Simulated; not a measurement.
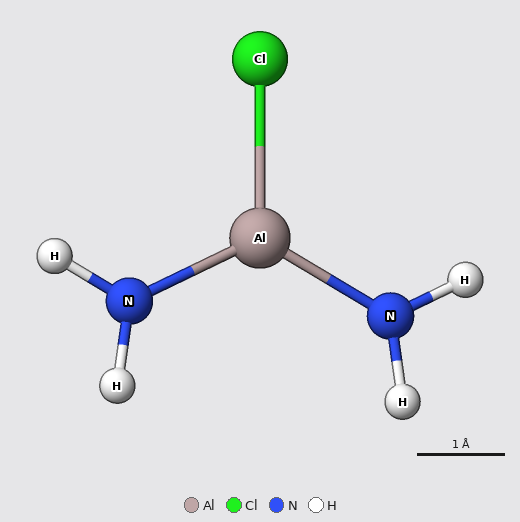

Fig. 1: The structure as given in the input (ball-and-stick view, seen at a tilt). Sticks mark near contacts. Bond lengths as drawn: Al–Cl 2.11 Å, Al–N 1.76 Å and H–N 1.01 Å.

## AlN2H4Cl: molecular dynamics (part 1 of 3)

- system: AlN2H4Cl
- method: RKS PBE0-D4/def2-SVP

One setting was made poor on purpose. It belongs to a series of runs on one base structure; here: dynamics from the start.

Input file:
```yaml
crystal:
  periodic: [false, false, false]
  atoms:
    - { symbol: Al, position_ang: [-0.002385, 0.0263, -0.083588] }
    - { symbol: Cl, position_ang: [-0.01355, 0.139558, 2.021033] }
    - { symbol: "N", position_ang: [1.553468, 0.095198, -0.911474] }
    - { symbol: H, position_ang: [1.699993, 0.042082, -1.912184] }
    - { symbol: H, position_ang: [2.441483, 0.194476, -0.433919] }
    - { symbol: "N", position_ang: [-1.549782, -0.132276, -0.914931] }
    - { symbol: H, position_ang: [-2.442741, -0.175392, -0.438171] }
    - { symbol: H, position_ang: [-1.686486, -0.189947, -1.916766] }
basis:
  gaussian: { orbitals: def2-SVP }
hamiltonian:
  xc: pbe0
  dispersion: d4
md:
  timestep: 0.25
  n_steps: 150
  ensemble: nvt_langevin
  temperature: 1500.0
  initial_velocities: maxwell_boltzmann
  seed: 362249
  friction: 0.5
```

Run as:
```bash
dft run input.yaml --threads 1 --pin off --max-ram 2048MiB --backend cpu --events-out ev --progress --plain --runs-dir out
```

What the program printed:
```
Engine: dft, aarch64-unknown-linux-gnu
Functional definition: PBE0
  parameter a = 0.25
  parameter kappa = 0.804
  parameter beta = 0.06672455060314922
  exchange = (1 - a)*pbe_x(kappa = kappa, mu = beta*pi^2/3) + a*exact_x
  correlation = pbe_c(beta = beta)
873 factors; integrals over basis functions are off by at most 5.8e-4 eV
mean field evaluation 1: about -22138.9245 eV, gradient 7.4e1 eV
mean field evaluation 2: about -22126.9768 eV, gradient 9.9e1 eV
mean field evaluation 4: about -22149.7735 eV, gradient 2.4e0 eV
mean field evaluation 8: about -22149.7999 eV, gradient 9.2e-2 eV
mean field evaluation 16: about -22149.7999 eV, gradient 1.6e-5 eV
mean field -22149.79994230 eV, -813.9901342059 hartree, gradient 1.6e-5 eV, S^2 0.000000; 0 other end points of the search recorded, 0 dependent functions left out
the calculation of the forces begins
reference -22149.79996917 eV, -813.9901351932 hartree; 24, 24 occupied and 60, 60 virtual orbitals, 873 factors
md step     0: t =     0.00 fs  T =  1312.5 K  F+E_penalty+E_count = -22149.93061027 eV  E_kin = 1.357230 eV  (25 SCF iters)
these checks for a lower state are left out or cut short: starts, cluster_reference, orbital_swaps, neighbouring_geometries, increment
873 factors; integrals over basis functions are off by at most 6.0e-4 eV
mean field -22149.79373418 eV, -813.9899060617 hartree, gradient 4.8e-6 eV, S^2 0.000000; 0 other end points of the search recorded, 0 dependent functions left out
the calculation of the forces begins
reference -22149.79376101 eV, -813.9899070475 hartree; 24, 24 occupied and 60, 60 virtual orbitals, 873 factors
md step     1: t =     0.25 fs  T =  1241.9 K  F+E_penalty+E_count = -22149.92446383 eV  E_kin = 1.284241 eV  (29 SCF iters)
[... from here on the SCF iterations and repeated set-up lines of each step are left out, up to the last step ...]
md step     2: t =     0.50 fs  T =  1249.1 K  F+E_penalty+E_count = -22149.91104007 eV  E_kin = 1.291707 eV  (29 SCF iters)
md step     3: t =     0.75 fs  T =  1246.9 K  F+E_penalty+E_count = -22149.89472547 eV  E_kin = 1.289377 eV  (29 SCF iters)
md step     4: t =     1.00 fs  T =  1030.3 K  F+E_penalty+E_count = -22149.88317740 eV  E_kin = 1.065387 eV  (23 SCF iters)
md step     5: t =     1.25 fs  T =   941.4 K  F+E_penalty+E_count = -22149.87140776 eV  E_kin = 0.973457 eV  (29 SCF iters)
md step     6: t =     1.50 fs  T =   956.0 K  F+E_penalty+E_count = -22149.86796247 eV  E_kin = 0.988555 eV  (24 SCF iters)
md step     7: t =     1.75 fs  T =  1087.1 K  F+E_penalty+E_count = -22149.87420871 eV  E_kin = 1.124170 eV  (30 SCF iters)
md step     8: t =     2.00 fs  T =  1042.8 K  F+E_penalty+E_count = -22149.87430917 eV  E_kin = 1.078336 eV  (29 SCF iters)
md step     9: t =     2.25 fs  T =  1361.3 K  F+E_penalty+E_count = -22149.87650066 eV  E_kin = 1.407730 eV  (28 SCF iters)
md step    10: t =     2.50 fs  T =  2309.2 K  F+E_penalty+E_count = -22149.87251506 eV  E_kin = 2.387903 eV  (26 SCF iters)
md step    11: t =     2.75 fs  T =  2107.7 K  F+E_penalty+E_count = -22149.85122012 eV  E_kin = 2.179570 eV  (26 SCF iters)
md step    12: t =     3.00 fs  T =  1849.6 K  F+E_penalty+E_count = -22149.81868909 eV  E_kin = 1.912610 eV  (26 SCF iters)
md step    13: t =     3.25 fs  T =  1630.5 K  F+E_penalty+E_count = -22149.78063703 eV  E_kin = 1.686091 eV  (25 SCF iters)
md step    14: t =     3.50 fs  T =  1644.0 K  F+E_penalty+E_count = -22149.74689556 eV  E_kin = 1.700046 eV  (25 SCF iters)
md step    15: t =     3.75 fs  T =  1451.2 K  F+E_penalty+E_count = -22149.71468167 eV  E_kin = 1.500693 eV  (25 SCF iters)
md step    16: t =     4.00 fs  T =  1293.2 K  F+E_penalty+E_count = -22149.67421525 eV  E_kin = 1.337280 eV  (27 SCF iters)
md step    17: t =     4.25 fs  T =  1540.4 K  F+E_penalty+E_count = -22149.62043523 eV  E_kin = 1.592931 eV  (25 SCF iters)
md step    18: t =     4.50 fs  T =  1604.6 K  F+E_penalty+E_count = -22149.57044304 eV  E_kin = 1.659294 eV  (25 SCF iters)
md step    19: t =     4.75 fs  T =  1338.0 K  F+E_penalty+E_count = -22149.53010523 eV  E_kin = 1.383564 eV  (25 SCF iters)
md step    20: t =     5.00 fs  T =  1307.3 K  F+E_penalty+E_count = -22149.48723504 eV  E_kin = 1.351839 eV  (26 SCF iters)
md step    21: t =     5.25 fs  T =  1577.3 K  F+E_penalty+E_count = -22149.44277438 eV  E_kin = 1.631047 eV  (25 SCF iters)
md step    22: t =     5.50 fs  T =  1562.5 K  F+E_penalty+E_count = -22149.41986498 eV  E_kin = 1.615785 eV  (26 SCF iters)
md step    23: t =     5.75 fs  T =  1613.6 K  F+E_penalty+E_count = -22149.42688004 eV  E_kin = 1.668563 eV  (25 SCF iters)
md step    24: t =     6.00 fs  T =  1389.3 K  F+E_penalty+E_count = -22149.43067095 eV  E_kin = 1.436642 eV  (29 SCF iters)
md step    25: t =     6.25 fs  T =  1217.1 K  F+E_penalty+E_count = -22149.41195220 eV  E_kin = 1.258601 eV  (25 SCF iters)
md step    26: t =     6.50 fs  T =  1068.6 K  F+E_penalty+E_count = -22149.37887068 eV  E_kin = 1.105048 eV  (25 SCF iters)
md step    27: t =     6.75 fs  T =  1222.1 K  F+E_penalty+E_count = -22149.33992783 eV  E_kin = 1.263768 eV  (27 SCF iters)
md step    28: t =     7.00 fs  T =  1162.0 K  F+E_penalty+E_count = -22149.31359732 eV  E_kin = 1.201623 eV  (26 SCF iters)
md step    29: t =     7.25 fs  T =  1182.2 K  F+E_penalty+E_count = -22149.29578889 eV  E_kin = 1.222522 eV  (26 SCF iters)
md step    30: t =     7.50 fs  T =  1214.5 K  F+E_penalty+E_count = -22149.29051691 eV  E_kin = 1.255884 eV  (26 SCF iters)
md step    31: t =     7.75 fs  T =  1158.8 K  F+E_penalty+E_count = -22149.30651556 eV  E_kin = 1.198280 eV  (26 SCF iters)
md step    32: t =     8.00 fs  T =  1991.3 K  F+E_penalty+E_count = -22149.32658174 eV  E_kin = 2.059213 eV  (26 SCF iters)
md step    33: t =     8.25 fs  T =  1742.4 K  F+E_penalty+E_count = -22149.35271073 eV  E_kin = 1.801789 eV  (26 SCF iters)
md step    34: t =     8.50 fs  T =  2134.3 K  F+E_penalty+E_count = -22149.40080954 eV  E_kin = 2.207034 eV  (25 SCF iters)
md step    35: t =     8.75 fs  T =  1918.9 K  F+E_penalty+E_count = -22149.45059278 eV  E_kin = 1.984308 eV  (25 SCF iters)
md step    36: t =     9.00 fs  T =  1898.8 K  F+E_penalty+E_count = -22149.47675132 eV  E_kin = 1.963543 eV  (25 SCF iters)
md step    37: t =     9.25 fs  T =  2190.2 K  F+E_penalty+E_count = -22149.48732247 eV  E_kin = 2.264813 eV  (26 SCF iters)
md step    38: t =     9.50 fs  T =  2289.9 K  F+E_penalty+E_count = -22149.48281265 eV  E_kin = 2.367919 eV  (26 SCF iters)
md step    39: t =     9.75 fs  T =  2001.1 K  F+E_penalty+E_count = -22149.45724804 eV  E_kin = 2.069317 eV  (27 SCF iters)
md step    40: t =    10.00 fs  T =  1620.2 K  F+E_penalty+E_count = -22149.43092344 eV  E_kin = 1.675450 eV  (26 SCF iters)
md step    41: t =    10.25 fs  T =  1393.4 K  F+E_penalty+E_count = -22149.41772228 eV  E_kin = 1.440894 eV  (27 SCF iters)
md step    42: t =    10.50 fs  T =  1365.6 K  F+E_penalty+E_count = -22149.39932153 eV  E_kin = 1.412160 eV  (27 SCF iters)
md step    43: t =    10.75 fs  T =  2183.4 K  F+E_penalty+E_count = -22149.35627618 eV  E_kin = 2.257816 eV  (26 SCF iters)
md step    44: t =    11.00 fs  T =  2096.6 K  F+E_penalty+E_count = -22149.29446524 eV  E_kin = 2.168055 eV  (26 SCF iters)
md step    45: t =    11.25 fs  T =  1715.2 K  F+E_penalty+E_count = -22149.22881807 eV  E_kin = 1.773649 eV  (27 SCF iters)
md step    46: t =    11.50 fs  T =  1609.3 K  F+E_penalty+E_count = -22149.14521932 eV  E_kin = 1.664094 eV  (25 SCF iters)
md step    47: t =    11.75 fs  T =  1437.5 K  F+E_penalty+E_count = -22149.08362528 eV  E_kin = 1.486520 eV  (25 SCF iters)
md step    48: t =    12.00 fs  T =  1717.3 K  F+E_penalty+E_count = -22149.05127033 eV  E_kin = 1.775791 eV  (26 SCF iters)
md step    49: t =    12.25 fs  T =  1236.8 K  F+E_penalty+E_count = -22149.03818449 eV  E_kin = 1.278944 eV  (25 SCF iters)
md step    50: t =    12.50 fs  T =  1050.9 K  F+E_penalty+E_count = -22149.03296902 eV  E_kin = 1.086741 eV  (26 SCF iters)
md step    51: t =    12.75 fs  T =  1156.9 K  F+E_penalty+E_count = -22149.03995767 eV  E_kin = 1.196312 eV  (27 SCF iters)
md step    52: t =    13.00 fs  T =  1040.6 K  F+E_penalty+E_count = -22149.06152966 eV  E_kin = 1.076054 eV  (27 SCF iters)
md step    53: t =    13.25 fs  T =  1309.2 K  F+E_penalty+E_count = -22149.09227092 eV  E_kin = 1.353852 eV  (27 SCF iters)
md step    54: t =    13.50 fs  T =   963.9 K  F+E_penalty+E_count = -22149.13692089 eV  E_kin = 0.996794 eV  (27 SCF iters)
md step    55: t =    13.75 fs  T =  1070.1 K  F+E_penalty+E_count = -22149.18666105 eV  E_kin = 1.106554 eV  (27 SCF iters)
md step    56: t =    14.00 fs  T =  1159.7 K  F+E_penalty+E_count = -22149.22284516 eV  E_kin = 1.199188 eV  (27 SCF iters)
md step    57: t =    14.25 fs  T =  1395.8 K  F+E_penalty+E_count = -22149.23186900 eV  E_kin = 1.443420 eV  (27 SCF iters)
md step    58: t =    14.50 fs  T =  1206.1 K  F+E_penalty+E_count = -22149.21280418 eV  E_kin = 1.247241 eV  (26 SCF iters)
md step    59: t =    14.75 fs  T =  1208.5 K  F+E_penalty+E_count = -22149.19388498 eV  E_kin = 1.249711 eV  (27 SCF iters)
md step    60: t =    15.00 fs  T =  1274.9 K  F+E_penalty+E_count = -22149.19878663 eV  E_kin = 1.318343 eV  (25 SCF iters)
md step    61: t =    15.25 fs  T =  1170.9 K  F+E_penalty+E_count = -22149.21204742 eV  E_kin = 1.210765 eV  (26 SCF iters)
md step    62: t =    15.50 fs  T =  1171.6 K  F+E_penalty+E_count = -22149.21149832 eV  E_kin = 1.211558 eV  (27 SCF iters)
md step    63: t =    15.75 fs  T =  1483.8 K  F+E_penalty+E_count = -22149.20125880 eV  E_kin = 1.534389 eV  (27 SCF iters)
md step    64: t =    16.00 fs  T =  1685.6 K  F+E_penalty+E_count = -22149.19565748 eV  E_kin = 1.743038 eV  (27 SCF iters)
md step    65: t =    16.25 fs  T =  1946.2 K  F+E_penalty+E_count = -22149.18792056 eV  E_kin = 2.012481 eV  (26 SCF iters, 3 dispersion substeps)
md step    66: t =    16.50 fs  T =  2047.2 K  F+E_penalty+E_count = -22149.17360066 eV  E_kin = 2.116950 eV  (26 SCF iters, 3 dispersion substeps)
md step    67: t =    16.75 fs  T =  1984.8 K  F+E_penalty+E_count = -22149.17965207 eV  E_kin = 2.052486 eV  (27 SCF iters, 3 dispersion substeps)
md step    68: t =    17.00 fs  T =  1487.7 K  F+E_penalty+E_count = -22149.20248438 eV  E_kin = 1.538377 eV  (27 SCF iters, 3 dispersion substeps)
md step    69: t =    17.25 fs  T =  1596.2 K  F+E_penalty+E_count = -22149.22325681 eV  E_kin = 1.650604 eV  (28 SCF iters, 3 dispersion substeps)
md step    70: t =    17.50 fs  T =  1460.3 K  F+E_penalty+E_count = -22149.23162047 eV  E_kin = 1.510055 eV  (27 SCF iters, 3 dispersion substeps)
md step    71: t =    17.75 fs  T =  1372.3 K  F+E_penalty+E_count = -22149.23367462 eV  E_kin = 1.419043 eV  (28 SCF iters, 3 dispersion substeps)
md step    72: t =    18.00 fs  T =  1644.4 K  F+E_penalty+E_count = -22149.23531676 eV  E_kin = 1.700432 eV  (28 SCF iters, 3 dispersion substeps)
md step    73: t =    18.25 fs  T =  1668.9 K  F+E_penalty+E_count = -22149.24199079 eV  E_kin = 1.725800 eV  (27 SCF iters, 3 dispersion substeps)
md step    74: t =    18.50 fs  T =  1933.7 K  F+E_penalty+E_count = -22149.26003591 eV  E_kin = 1.999578 eV  (27 SCF iters, 3 dispersion substeps)
md step    75: t =    18.75 fs  T =  1746.6 K  F+E_penalty+E_count = -22149.26983805 eV  E_kin = 1.806087 eV  (27 SCF iters, 3 dispersion substeps)
md step    76: t =    19.00 fs  T =  1746.5 K  F+E_penalty+E_count = -22149.26481355 eV  E_kin = 1.805970 eV  (27 SCF iters, 3 dispersion substeps)
md step    77: t =    19.25 fs  T =  1477.3 K  F+E_penalty+E_count = -22149.25201681 eV  E_kin = 1.527598 eV  (27 SCF iters, 3 dispersion substeps)
md step    78: t =    19.50 fs  T =  1567.2 K  F+E_penalty+E_count = -22149.22454202 eV  E_kin = 1.620598 eV  (27 SCF iters, 3 dispersion substeps)
md step    79: t =    19.75 fs  T =  1690.4 K  F+E_penalty+E_count = -22149.18725607 eV  E_kin = 1.748031 eV  (27 SCF iters, 3 dispersion substeps)
md step    80: t =    20.00 fs  T =  1505.1 K  F+E_penalty+E_count = -22149.14069178 eV  E_kin = 1.556424 eV  (27 SCF iters, 3 dispersion substeps)
md step    81: t =    20.25 fs  T =  1017.4 K  F+E_penalty+E_count = -22149.10303522 eV  E_kin = 1.052026 eV  (25 SCF iters, 3 dispersion substeps)
md step    82: t =    20.50 fs  T =   903.9 K  F+E_penalty+E_count = -22149.08118420 eV  E_kin = 0.934726 eV  (24 SCF iters, 3 dispersion substeps)
md step    83: t =    20.75 fs  T =   862.8 K  F+E_penalty+E_count = -22149.05953271 eV  E_kin = 0.892158 eV  (25 SCF iters, 3 dispersion substeps)
md step    84: t =    21.00 fs  T =  1181.1 K  F+E_penalty+E_count = -22149.02854391 eV  E_kin = 1.221306 eV  (28 SCF iters, 3 dispersion substeps)
md step    85: t =    21.25 fs  T =  1003.7 K  F+E_penalty+E_count = -22148.99686751 eV  E_kin = 1.037946 eV  (28 SCF iters, 3 dispersion substeps)
md step    86: t =    21.50 fs  T =  1705.0 K  F+E_penalty+E_count = -22148.98082617 eV  E_kin = 1.763105 eV  (28 SCF iters, 3 dispersion substeps)
md step    87: t =    21.75 fs  T =  2007.5 K  F+E_penalty+E_count = -22148.97310182 eV  E_kin = 2.075894 eV  (27 SCF iters, 3 dispersion substeps)
md step    88: t =    22.00 fs  T =  1415.3 K  F+E_penalty+E_count = -22148.96266723 eV  E_kin = 1.463534 eV  (27 SCF iters, 3 dispersion substeps)
md step    89: t =    22.25 fs  T =  1646.3 K  F+E_penalty+E_count = -22148.94318079 eV  E_kin = 1.702453 eV  (27 SCF iters, 3 dispersion substeps)
md step    90: t =    22.50 fs  T =  2328.5 K  F+E_penalty+E_count = -22148.91260824 eV  E_kin = 2.407873 eV  (27 SCF iters, 3 dispersion substeps)
md step    91: t =    22.75 fs  T =  1972.0 K  F+E_penalty+E_count = -22148.89214720 eV  E_kin = 2.039163 eV  (27 SCF iters, 3 dispersion substeps)
md step    92: t =    23.00 fs  T =  1466.7 K  F+E_penalty+E_count = -22148.89685258 eV  E_kin = 1.516672 eV  (27 SCF iters, 3 dispersion substeps)
md step    93: t =    23.25 fs  T =  1371.0 K  F+E_penalty+E_count = -22148.92559154 eV  E_kin = 1.417765 eV  (27 SCF iters, 3 dispersion substeps)
md step    94: t =    23.50 fs  T =  1457.1 K  F+E_penalty+E_count = -22148.97087154 eV  E_kin = 1.506781 eV  (28 SCF iters, 3 dispersion substeps)
md step    95: t =    23.75 fs  T =  1635.8 K  F+E_penalty+E_count = -22149.00828013 eV  E_kin = 1.691499 eV  (28 SCF iters, 3 dispersion substeps)
md step    96: t =    24.00 fs  T =  1774.7 K  F+E_penalty+E_count = -22149.03405463 eV  E_kin = 1.835189 eV  (28 SCF iters, 3 dispersion substeps)
md step    97: t =    24.25 fs  T =  2231.8 K  F+E_penalty+E_count = -22149.07798589 eV  E_kin = 2.307812 eV  (28 SCF iters)
md step    98: t =    24.50 fs  T =  2456.8 K  F+E_penalty+E_count = -22149.13160966 eV  E_kin = 2.540557 eV  (26 SCF iters)
md step    99: t =    24.75 fs  T =  2519.5 K  F+E_penalty+E_count = -22149.18405486 eV  E_kin = 2.605371 eV  (28 SCF iters)
md step   100: t =    25.00 fs  T =  2280.5 K  F+E_penalty+E_count = -22149.25062877 eV  E_kin = 2.358197 eV  (28 SCF iters)
md step   101: t =    25.25 fs  T =  2139.6 K  F+E_penalty+E_count = -22149.32278919 eV  E_kin = 2.212473 eV  (28 SCF iters)
md step   102: t =    25.50 fs  T =  1956.6 K  F+E_penalty+E_count = -22149.39845318 eV  E_kin = 2.023253 eV  (30 SCF iters)
md step   103: t =    25.75 fs  T =  2033.6 K  F+E_penalty+E_count = -22149.46890609 eV  E_kin = 2.102933 eV  (30 SCF iters)
md step   104: t =    26.00 fs  T =  1941.5 K  F+E_penalty+E_count = -22149.52262325 eV  E_kin = 2.007674 eV  (30 SCF iters)
md step   105: t =    26.25 fs  T =  2208.0 K  F+E_penalty+E_count = -22149.55884531 eV  E_kin = 2.283272 eV  (29 SCF iters)
md step   106: t =    26.50 fs  T =  1983.9 K  F+E_penalty+E_count = -22149.57038597 eV  E_kin = 2.051551 eV  (30 SCF iters)
md step   107: t =    26.75 fs  T =  1936.3 K  F+E_penalty+E_count = -22149.55862264 eV  E_kin = 2.002242 eV  (30 SCF iters)
md step   108: t =    27.00 fs  T =  1786.2 K  F+E_penalty+E_count = -22149.53410814 eV  E_kin = 1.847112 eV  (30 SCF iters)
md step   109: t =    27.25 fs  T =  1889.0 K  F+E_penalty+E_count = -22149.49942447 eV  E_kin = 1.953417 eV  (30 SCF iters)
md step   110: t =    27.50 fs  T =  1623.4 K  F+E_penalty+E_count = -22149.45884121 eV  E_kin = 1.678684 eV  (29 SCF iters)
md step   111: t =    27.75 fs  T =  1731.6 K  F+E_penalty+E_count = -22149.41951771 eV  E_kin = 1.790624 eV  (28 SCF iters)
md step   112: t =    28.00 fs  T =  1418.3 K  F+E_penalty+E_count = -22149.39359298 eV  E_kin = 1.466626 eV  (30 SCF iters)
md step   113: t =    28.25 fs  T =  1016.8 K  F+E_penalty+E_count = -22149.37720519 eV  E_kin = 1.051495 eV  (24 SCF iters)
md step   114: t =    28.50 fs  T =   829.3 K  F+E_penalty+E_count = -22149.36275471 eV  E_kin = 0.857546 eV  (24 SCF iters)
md step   115: t =    28.75 fs  T =  1213.9 K  F+E_penalty+E_count = -22149.35339824 eV  E_kin = 1.255290 eV  (24 SCF iters)
md step   116: t =    29.00 fs  T =  1364.1 K  F+E_penalty+E_count = -22149.34150605 eV  E_kin = 1.410635 eV  (30 SCF iters)
md step   117: t =    29.25 fs  T =  1396.9 K  F+E_penalty+E_count = -22149.33030696 eV  E_kin = 1.444540 eV  (25 SCF iters)
md step   118: t =    29.50 fs  T =  1198.0 K  F+E_penalty+E_count = -22149.31092076 eV  E_kin = 1.238852 eV  (31 SCF iters)
md step   119: t =    29.75 fs  T =  1205.2 K  F+E_penalty+E_count = -22149.25700142 eV  E_kin = 1.246264 eV  (31 SCF iters)
md step   120: t =    30.00 fs  T =  1105.7 K  F+E_penalty+E_count = -22149.17411053 eV  E_kin = 1.143423 eV  (31 SCF iters)
md step   121: t =    30.25 fs  T =  1110.5 K  F+E_penalty+E_count = -22149.09785143 eV  E_kin = 1.148357 eV  (30 SCF iters)
md step   122: t =    30.50 fs  T =  1018.2 K  F+E_penalty+E_count = -22149.05573044 eV  E_kin = 1.052849 eV  (30 SCF iters)
md step   123: t =    30.75 fs  T =   818.6 K  F+E_penalty+E_count = -22149.04250217 eV  E_kin = 0.846485 eV  (29 SCF iters)
md step   124: t =    31.00 fs  T =  1190.7 K  F+E_penalty+E_count = -22149.05835294 eV  E_kin = 1.231259 eV  (29 SCF iters)
md step   125: t =    31.25 fs  T =  1474.5 K  F+E_penalty+E_count = -22149.06980744 eV  E_kin = 1.524799 eV  (29 SCF iters)
md step   126: t =    31.50 fs  T =  1553.2 K  F+E_penalty+E_count = -22149.05479463 eV  E_kin = 1.606119 eV  (30 SCF iters)
md step   127: t =    31.75 fs  T =  1891.5 K  F+E_penalty+E_count = -22149.06077882 eV  E_kin = 1.955947 eV  (28 SCF iters)
md step   128: t =    32.00 fs  T =  1649.4 K  F+E_penalty+E_count = -22149.11888057 eV  E_kin = 1.705658 eV  (30 SCF iters)
md step   129: t =    32.25 fs  T =  1671.6 K  F+E_penalty+E_count = -22149.19774230 eV  E_kin = 1.728583 eV  (30 SCF iters, 3 dispersion substeps)
md step   130: t =    32.50 fs  T =  1876.1 K  F+E_penalty+E_count = -22149.25163533 eV  E_kin = 1.940076 eV  (30 SCF iters, 3 dispersion substeps)
md step   131: t =    32.75 fs  T =  2011.0 K  F+E_penalty+E_count = -22149.28989202 eV  E_kin = 2.079522 eV  (30 SCF iters, 3 dispersion substeps)
md step   132: t =    33.00 fs  T =  2038.2 K  F+E_penalty+E_count = -22149.32570178 eV  E_kin = 2.107628 eV  (29 SCF iters, 3 dispersion substeps)
md step   133: t =    33.25 fs  T =  1855.5 K  F+E_penalty+E_count = -22149.35480602 eV  E_kin = 1.918694 eV  (30 SCF iters, 3 dispersion substeps)
md step   134: t =    33.50 fs  T =  2283.4 K  F+E_penalty+E_count = -22149.34706984 eV  E_kin = 2.361203 eV  (26 SCF iters, 3 dispersion substeps)
md step   135: t =    33.75 fs  T =  1758.7 K  F+E_penalty+E_count = -22149.30160420 eV  E_kin = 1.818608 eV  (30 SCF iters, 3 dispersion substeps)
md step   136: t =    34.00 fs  T =  1661.1 K  F+E_penalty+E_count = -22149.21730138 eV  E_kin = 1.717699 eV  (29 SCF iters, 3 dispersion substeps)
md step   137: t =    34.25 fs  T =  1415.2 K  F+E_penalty+E_count = -22149.11608003 eV  E_kin = 1.463435 eV  (30 SCF iters, 3 dispersion substeps)
md step   138: t =    34.50 fs  T =  1370.7 K  F+E_penalty+E_count = -22149.04286342 eV  E_kin = 1.417403 eV  (30 SCF iters, 3 dispersion substeps)
md step   139: t =    34.75 fs  T =  1648.4 K  F+E_penalty+E_count = -22149.01460124 eV  E_kin = 1.704548 eV  (29 SCF iters, 3 dispersion substeps)
md step   140: t =    35.00 fs  T =  1694.2 K  F+E_penalty+E_count = -22149.03601589 eV  E_kin = 1.751982 eV  (30 SCF iters, 3 dispersion substeps)
md step   141: t =    35.25 fs  T =  1681.9 K  F+E_penalty+E_count = -22149.08286654 eV  E_kin = 1.739268 eV  (30 SCF iters, 3 dispersion substeps)
md step   142: t =    35.50 fs  T =  2250.6 K  F+E_penalty+E_count = -22149.14979374 eV  E_kin = 2.327327 eV  (29 SCF iters, 3 dispersion substeps)
```

The PBE0-D4/def2-SVP dynamics run behind this (8 atoms in its input) took 6.4 min of wall time on one thread of Arm Neoverse V2, with a peak memory of 0.16 GiB. The host was shared with other jobs. The program was a development build.
